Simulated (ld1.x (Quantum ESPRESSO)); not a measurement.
**A TM potential for caesium, from input to tests**

Do these settings give a usable potential? It is generated, then checked for transferability, scattering, ghosts and hardness.

Program: ld1.x (Quantum ESPRESSO) 7.5. Reference atom: LDA (PW92), scalar-relativistic, spherical and spin-unpolarised. All values are calculated.

## 1. Settings

Typed settings, in words:

```json
{
 "element": "caesium (Cs, Z = 55)",
 "type": "norm-conserving Troullier–Martins (Kleinman–Bylander form)",
 "frozen core": "[Kr] 4d10",
 "valence charge": "9",
 "reference configuration": "5s2 5p6 5d0 6s0 6p0 (charge +1)",
 "partial waves": "5p (bound): rc 2.40 bohr; 5d (bound, empty): rc 3.00 bohr; 4f channel at 0.45 Ry: rc 2.90 bohr; 5s (bound): rc 2.25 bohr",
 "local potential": "the s channel",
 "core correction": "Bessel-smoothed model core, default radius (core density twice the valence density)"
}
```

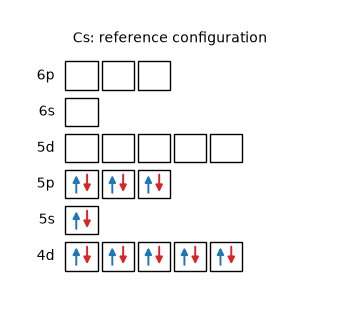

The outer shells as boxes. The arrows follow Hund's rule for the drawing; the calculation itself is spin-unpolarised.

The nodes and maxima of the atom's own shells, from an earlier all-electron run, set the scale for the radii.

All-electron outer shells of the reference configuration (LDA (PW92), scalar-relativistic, ld1.x):

| shell | level (eV) | outermost node (bohr) | outermost maximum (bohr) |
| --- | --- | --- | --- |
| 4p | -165.80 | 0.36 | 0.67 |
| 4d | -79.57 | 0.33 | 0.72 |
| 5s | -32.18 | 0.82 | 1.54 |
| 5p | -18.83 | 0.89 | 1.76 |
| 6s | -5.65 | 2.08 | 4.08 |
| 5d | -4.47 | 1.05 | 2.84 |
| 6p | -3.34 | 2.51 | 5.23 |

## 2. Generating the potential

File Cs.in:

```
 &input
   title='Cs', zed=55., rel=1, dft='PW', iswitch=3,
   config='[Xe] 4f-2 5d0 6s0 6p0',
   nld=4, rlderiv=3.25, eminld=-4.0, emaxld=5.0, deld=0.02
 /
 &inputp
   pseudotype=2, tm=.true., lloc=0,
   nlcc=.true., new_core_ps=.true.,
   file_pseudopw='Cs.UPF', file_wfcaegen='ae.wfc', file_wfcncgen='nc.wfc', file_beta='beta', file_chi='chi'
 /
4
5P  2  1   6.00   0.00  2.40  2.40  0.0
5D  3  2   0.00   0.00  3.00  3.00  0.0
4F  4  3  -2.00   0.45  2.90  2.90  0.0
5S  1  0   2.00   0.00  2.25  2.25  0.0
 &test
   configts(1)='5s2 5p6 5d0 6s0 6p0'
 /
```

Started as:

```console
$ ld1.x < Cs.in > Cs.out
```

Output in Cs.out (without the banner and most projector matrices):

```text
     Program LD1 v.7.5
     --------------------------- All-electron run ----------------------------

     Cs
     scalar relativistic calculation

     atomic number is 55.00
     dft =PW   lsd =0 sic =0 latt =0  beta=0.20 tr2=1.0E-14
     Exchange-correlation= PW
                           (   1   4   0   0   0   0   0)
     mesh =1251 r(mesh) = 101.25750 a.u. xmin = -7.00 dx = 0.01250
     1 Ry =  13.60569312 eV, c = 137.03599908

     n l     nl                  e(Ry)          e(Ha)          e(eV)
     1 0     1S 1( 2.00)     -2628.8201     -1314.4101    -35766.9201
     2 0     2S 1( 2.00)      -412.7630      -206.3815     -5615.9269
     2 1     2P 1( 6.00)      -370.5048      -185.2524     -5040.9750
     3 0     3S 1( 2.00)       -86.0851       -43.0426     -1171.2480
     3 1     3P 1( 6.00)       -72.4849       -36.2425      -986.2079
     4 0     4S 1( 2.00)       -16.5401        -8.2700      -225.0389
     4 1     4P 1( 6.00)       -12.1862        -6.0931      -165.8019
     3 2     3D 1(10.00)       -52.4672       -26.2336      -713.8524
     5 0     5S 1( 2.00)        -2.3653        -1.1826       -32.1812
     5 1     5P 1( 6.00)        -1.3839        -0.6920       -18.8289
     4 2     4D 1(10.00)        -5.8482        -2.9241       -79.5693
     5 2     5D 1( 0.00)        -0.3285        -0.1643        -4.4697
     6 0     6S 1( 0.00)        -0.4150        -0.2075        -5.6465
     6 1     6P 1( 0.00)        -0.2456        -0.1228        -3.3412

     final scf error:  1.6E-16 reached in  28 iterations

     Etot =  -15561.372611 Ry,   -7780.686306 Ha, -211723.260322 eV

     Ekin =   16392.044824 Ry,    8196.022412 Ha,  223025.131527 eV
     Encl =  -37648.920686 Ry,  -18824.460343 Ha, -512239.661265 eV
     Eh   =    6067.001382 Ry,    3033.500691 Ha,   82545.758982 eV
     Exc  =    -371.498131 Ry,    -185.749066 Ha,   -5054.489567 eV

     normalization and overlap integrals

     s(1S/1S) =  1.000000  <r> =   0.0261  <r2> =    0.0009  r(max) =   0.0169
     s(2S/2S) =  1.000000  <r> =   0.1122  <r2> =    0.0149  r(max) =   0.0947
     s(2P/2P) =  1.000000  <r> =   0.0982  <r2> =    0.0118  r(max) =   0.0765
     s(3S/3S) =  1.000000  <r> =   0.2995  <r2> =    0.1025  r(max) =   0.2739
     s(3P/3P) =  1.000000  <r> =   0.2973  <r2> =    0.1025  r(max) =   0.2672
     s(4S/4S) =  1.000000  <r> =   0.6950  <r2> =    0.5455  r(max) =   0.6409
     s(4P/4P) =  1.000000  <r> =   0.7399  <r2> =    0.6232  r(max) =   0.6738
     s(3D/3D) =  1.000000  <r> =   0.2737  <r2> =    0.0885  r(max) =   0.2215
     s(5S/5S) =  1.000000  <r> =   1.7333  <r2> =    3.3883  r(max) =   1.5375
     s(5P/5P) =  1.000000  <r> =   2.0686  <r2> =    4.8752  r(max) =   1.7641
     s(4D/4D) =  1.000000  <r> =   0.8374  <r2> =    0.8169  r(max) =   0.7172
     s(5D/5D) =  1.000000  <r> =   3.6370  <r2> =   15.6784  r(max) =   2.8368
     s(6S/6S) =  1.000000  <r> =   4.6334  <r2> =   24.1722  r(max) =   4.0762
     s(6P/6P) =  1.000000  <r> =   6.0850  <r2> =   42.0739  r(max) =   5.2340

     ------------------------ End of All-electron run ------------------------

     --------------------- Generating NC pseudopotential ---------------------

      Generating local pot.: lloc=0, matching radius rcloc =   2.2500

      Computing core charge for nlcc:

       r > 1.26 : true rho core
      Core charge pseudized with two Bessel functions
      Integrated core pseudo-charge :  19.22

      Wfc   5P  rcut= 2.381  Using Troullier-Martins method

      Wfc   5D  rcut= 2.982  Using Troullier-Martins method

      Wfc   4F  rcut= 2.909  Using Troullier-Martins method

     ------------------- End of pseudopotential generation -------------------

     [... the all-electron block is printed once more ...]


     Computing logarithmic derivative in   3.23470
     Computing logarithmic derivative in   3.23470
     Computing the partial wave expansion
       no projector for channel:   0
     R is outside the sphere for l=    1 j= 0.00
     R is outside the sphere for l=    2 j= 0.00
     R is outside the sphere for l=    3 j= 0.00

     ---------------------- Testing the pseudopotential ----------------------

     Cs
     scalar relativistic calculation

     atomic number is 55.00   valence charge is  9.00
     dft =PW   lsd =0 sic =0 latt =0  beta=0.20 tr2=1.0E-14
     mesh =1251 r(mesh) = 101.25750 xmin = -7.00 dx = 0.01250

     n l     nl             e AE (Ry)        e PS (Ry)    De AE-PS (Ry)
     1 0     5S   1( 2.00)       -2.36527       -2.36528        0.00000
     2 1     5P   1( 6.00)       -1.38390       -1.38390        0.00000
     3 2     5D   1( 0.00)       -0.32852       -0.32852       -0.00000
     2 0     6S   1( 0.00)       -0.41501       -0.12450       -0.29051  !
     3 1     6P   1( 0.00)       -0.24557       -0.24672        0.00115

     eps = 3.1E-15  iter = 14

     Etot =  -15561.372611 Ry,   -7780.686306 Ha, -211723.260322 eV
     Etotps =   -86.086316 Ry,     -43.043158 Ha,   -1171.263993 eV

     Ekin =       9.585660 Ry,       4.792830 Ha,     130.419552 eV
     Encl =     -72.028815 Ry,     -36.014408 Ha,    -980.001958 eV
     Ehrt =      29.018334 Ry,      14.509167 Ha,     394.814549 eV
     Ecxc =     -53.345736 Ry,     -26.672868 Ha,    -725.805715 eV
     (Ecc =     -45.327243 Ry,     -22.663622 Ha,    -616.708564 eV)
     Epseu=       0.684241 Ry,       0.342121 Ha,       9.309579 eV

     ---------------------- End of pseudopotential test ----------------------
```

Wall time 3 s (1 thread of Neoverse-V1, shared host). (Generation and the later configuration tests together.)

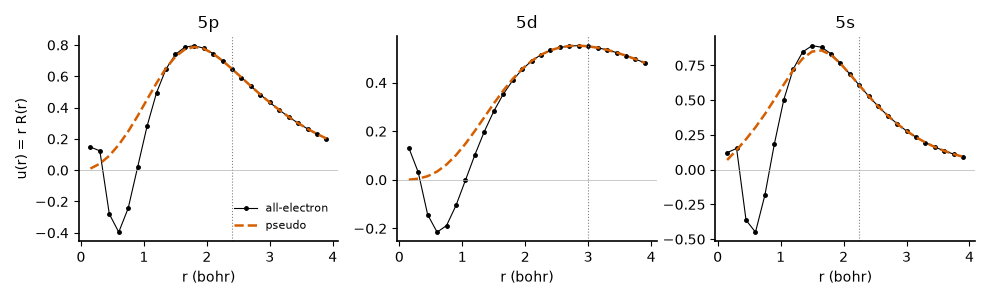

Bound waves of the atom and their pseudo partners (5p, 5d, 5s), with the matching radii dotted. The curves join 26 sampled radii, too few to resolve the innermost nodes.

(Part 1 of 2 ends here.)
